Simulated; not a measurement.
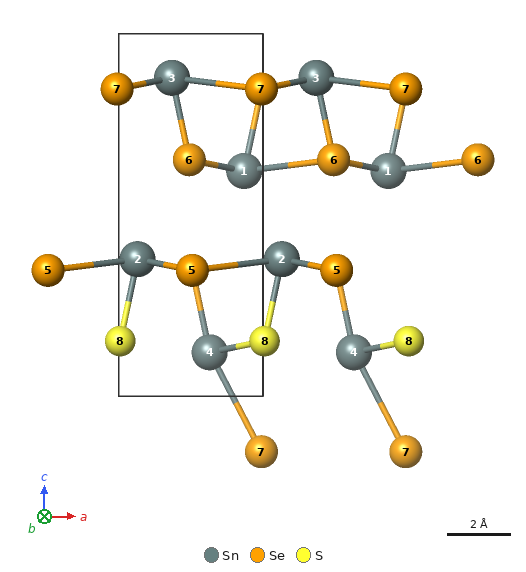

Starting structure of crystalline Sn$_{4}$Se$_{3}$S (a generated structure, set up in Pm) (coarse preliminary run). A ball-and-stick model of the cell of the calculation, repeated 2 × 1 × 1 with one cell outlined, seen along the b axis.

Computed with an electronic-structure code, DFT PBE, scalar-relativistic, plane waves, PAW.

Input
```yaml
crystal:
  lattice:
    - [4.65055678, 0.0, 0.0]
    - [0.0, 4.05964014, 0.0]
    - [0.0, 0.0, 11.68794191]
  atoms:
    - { symbol: Sn, position: [0.86953983, 0.5, 0.62163275] }
    - { symbol: Sn, position: [0.13046017, 0.0, 0.37836725] }
    - { symbol: Sn, position: [0.36953983, 0.0, 0.87836725] }
    - { symbol: Sn, position: [0.63046017, 0.5, 0.12163275] }
    - { symbol: Se, position: [0.51059681, 0.5, 0.34749746] }
    - { symbol: Se, position: [0.48940319, 0.0, 0.65250254] }
    - { symbol: Se, position: [0.98940319, 0.5, 0.84749746] }
    - { symbol: S, position: [0.01059681, 0.0, 0.15250254] }
basis:
  ecutwfc: 420
kpoints:
  mp_grid: { grid: [4, 4, 2] }
hamiltonian:
  xc: pbe
scf:
  occupations: { method: gaussian, width: 0.1 }
  lower_state_search: "off"
output:
  forces: true
  stress: true
  eigenvalues: true
relax:
  adjacent_minimum: "off"
  f_tol: 0.04
  max_steps: 70
  cell: { stress_tol: 0.4 }
```

Launched with:
```bash
dft run input.yaml --threads 4 --pin off --max-ram 8192MiB --backend cpu --events-out ev --progress --plain --runs-dir out
```

**Where does the relaxation end?**

The atom that moves furthest relative to the cell is Sn2 (0.18 Å roughly along [−3 0 −1]). Largest moves by element: Sn 0.18 Å, Se 0.12 Å, S 0.04 Å. The volume changes by +0.3 %, with a 4.651 → 4.469 Å (−3.9 %), b 4.060 → 4.190 Å (+3.2 %), c 11.688 → 11.825 Å (+1.2 %). Near-neighbour distances that change, for instance: Sn2–Se5 3.544 → 3.334 Å, Sn1–Se6 3.544 → 3.353 Å, Sn4–Se7 3.613 → 3.487 Å, Sn1–Se6 (another image) 2.716 → 2.821 Å. Bond angles that change, for instance: Sn1–Se7–Sn3 105.3° → 100.5°, Sn4–S8–Sn4 96.7° → 100.8°, S8–Sn4–S8 96.7° → 100.8°. The space group stays Pm (No. 6). Over 5 accepted moves (6 points after the start) the energy falls by 0.201 eV per cell of the calculation. The largest force component goes from 0.57 to 0.024 eV/Å. The pressure goes from 2.24 to 0.04 GPa. The SCF was repeated once at an unchanged geometry on a basis and grid sized afresh for the cell, which shifted the energy by 0.3 meV per cell of the calculation at most. The run took 75 s on 4 threads of Intel(R) Xeon(R) Processor @ 2.50GHz (Skylake/Cascade Lake) (shared host), peak memory 0.79 GiB.

History of the run:

```tsv
step	E − E(0), meV/atom	largest force component, eV/Å	pressure, GPa	volume, Å³/atom	note
0	0.00	0.5718	2.24	27.583	
1	-10.56	0.4653	-1.56	28.430	
2	-22.98	0.1524	-0.43	28.101	
3	-24.11	0.0727	0.08	27.786	
4	-24.68	0.0454	0.13	27.665	
5	-25.11	0.0237	0.04	27.677	
6	-25.15	0.0238	0.04	27.677	same geometry, new basis
```

The structure at the end:

```
CELL_PARAMETERS angstrom
4.46919 0.00000 -0.00222
0.00000 4.18981 0.00000
-0.00558 0.00000 11.82472
ATOMIC_POSITIONS crystal
Sn 0.89227 0.50000 0.62273
Sn 0.09667 0.00000 0.36999
Sn 0.39419 0.00000 0.87942
Sn 0.63374 0.50000 0.12158
Se 0.51786 0.50000 0.35315
Se 0.47454 0.00000 0.64704
Se 0.97646 0.50000 0.85676
S 0.01427 0.00000 0.14934
```

The end point in the same view:

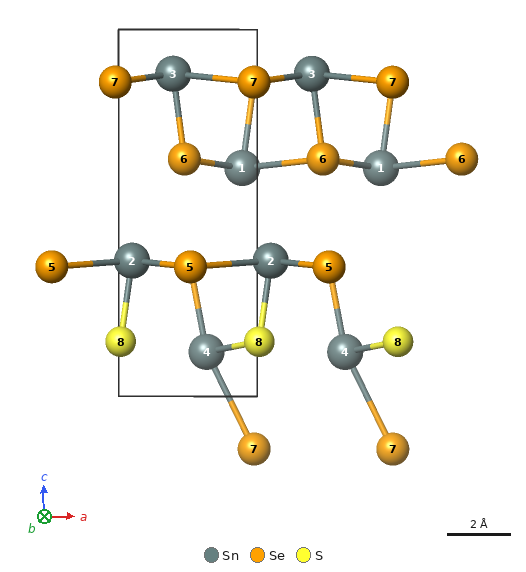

Limits of the set-up: without a dispersion correction the spacing of layers or molecules that only dispersion holds together is unreliable.
